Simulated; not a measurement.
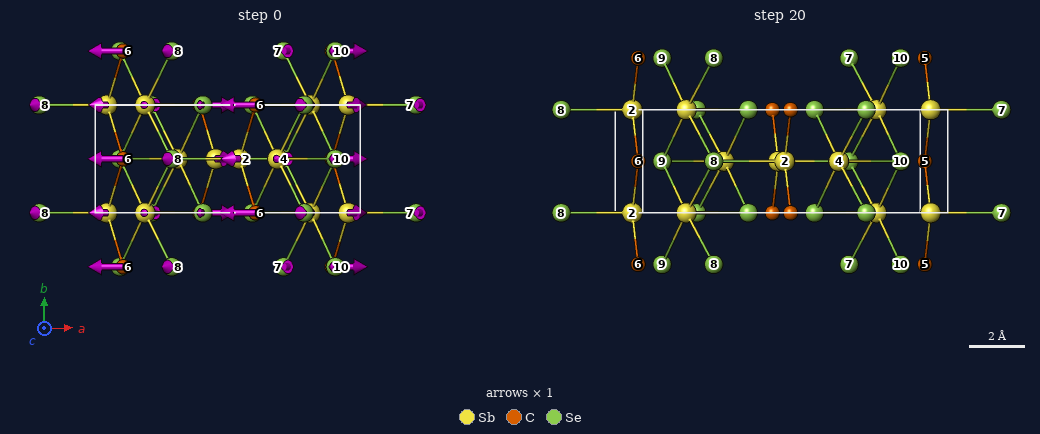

The structure of crystalline Sb2CSe2 (a generated structure, set up in C2/m) before (left) and after (right) a relaxation, at one scale. The purple arrows give the displacements (the part carried along by the change of the cell is left out), at their true length.

The picture is a ball-and-stick view of the conventional cell (2 times the calculation's cell), seen along the c axis. Lengths and directions refer to the drawn axes.

The start is a swapped structure.

The calculation used DFT, PAW plane waves, r2SCAN.

Input
```yaml
crystal:
  lattice:
    - [0.0, 3.923331, 0.0]
    - [5.326573, -1.961665, 0.0]
    - [-0.046735, 1.961665, -11.194862]
  atoms:
    - { symbol: Sb, position: [0.9548, 0.7341, 0.8245] }
    - { symbol: Sb, position: [0.0452, 0.2659, 0.1755] }
    - { symbol: Sb, position: [0.8119, 0.2259, 0.6021] }
    - { symbol: Sb, position: [0.1881, 0.7741, 0.3979] }
    - { symbol: C, position: [0.3942, 0.7728, 0.9844] }
    - { symbol: C, position: [0.6058, 0.2272, 0.0156] }
    - { symbol: Se, position: [0.2114, 0.1852, 0.7624] }
    - { symbol: Se, position: [0.7886, 0.8148, 0.2376] }
    - { symbol: Se, position: [0.5937, 0.779, 0.5916] }
    - { symbol: Se, position: [0.4063, 0.221, 0.4084] }
  symmetry: { tolerance: 0.0003 }
kpoints:
  mp_grid: { grid: [5, 5, 5], shift: [0, 0, 0] }
magnetization:
  spin_polarized: false
scf:
  occupations: { method: fermi_dirac }
  lower_state_search: "off"
hamiltonian:
  pseudopotentials: { kind: paw }
  xc: r2scan
basis:
  ecutwfc: 500
  fft_grid_basis: typed
relax:
  max_steps: 60
  cell: { p_target: 0.0 }
  f_tol: 0.03
output:
  forces: true
  stress: true
  eigenvalues: true
  populations: true
  elf: true
  write_potential: true
  volumetric_format: npy
  dos:
    e_range: [-12, 8]
    de: 0.05
    projected: { site_lists: { C: [C], Sb: [Sb], Se: [Se] } }
  bader: false
checkpoint:
  read: saved_state
```

Run as
```bash
dft run input.yaml --threads 2 --pin off --max-ram 3584MiB --backend cpu --events-out ev --progress --plain --runs-dir out
```

Describe what moved and what it gained.

Answer. The largest moves relative to the cell, 1.33 Å, are those of C5 and C6. C6 goes along [−3 0 −1]. Largest moves by element: C 1.33 Å, Sb 0.80 Å, Se 0.61 Å. The drawn cell changes as follows: a 10.653 → 11.684 Å (+9.7 %), b 3.923 → 3.751 Å (−4.4 %), c 12.377 → 12.225 Å (−1.2 %), β 115.2° → 103.7°; the volume changes by +11.2 %. Near-neighbour distances that change, for instance: C5–C6 2.444 → 1.329 Å, Sb1–C5 2.663 → 2.283 Å, Sb3–Se9 2.383 → 2.593 Å, Sb3–Se7 2.668 → 2.832 Å. New near contacts form: C5–C6 (2.44 → 1.33 Å). Among the angles between lasting bonds that change: C5–Sb1–C5 94.9° → 110.4°, Sb1–C5–Sb1 94.9° → 110.4°, Se8–Sb4–Se8 94.7° → 82.9°. The space group stays C2/m (No. 12). The energy falls by 877 meV per atom in 16 accepted moves (20 points after the start). The largest force component goes from 3 to 0.0048 eV/Å. Pressure: 3.72 GPa at the start and 0.00 GPa at the end. The line search rejected the trial steps at points 10, 18 of the run, counted from 0. At 2 points the geometry stayed and the basis and grid were re-selected for the new cell (energy shift of 1.2 meV per atom at most each time).

Run time: the run behind this (10 atoms in its input) took 21 min (wall time) on 2 threads (processor not recorded). The program was a development build.
